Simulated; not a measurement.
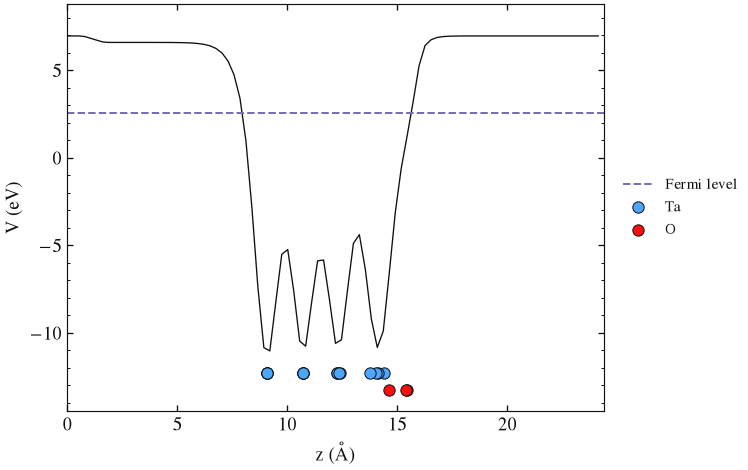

Plane-averaged electrostatic potential energy of an electron across the slab; circles at the bottom mark the heights of the atoms (positions after relaxation).

The material is a (100) slab cut from Ta (Im-3m), of composition Ta$_{16}$O$_{3}$ (not the bulk's), ended by Ta planes, 19 atoms in the cell.

DFT PBE+D3(BJ), scalar-relativistic, plane waves, PAW, no spin polarisation, 3×3×1 k mesh, Gaussian smearing of 0.1 eV.

Read off the work function of each face.

The work function is 4.38 eV at the right face and 4.01 eV at the left.

How thick are slab and vacuum?

The outermost atoms are 6.4 Å apart, which leaves 18.1 Å of vacuum in a cell 24.4 Å high.

Spin-orbit coupling is left out, which matters for Ta.

Cost: the PBE+D3(BJ) relaxation behind this (19 atoms in its input) needed 21 min of wall time on 4 threads of Arm Neoverse V1, with a peak memory of 2.9 GiB. The host was shared with other jobs. The program was a development build.
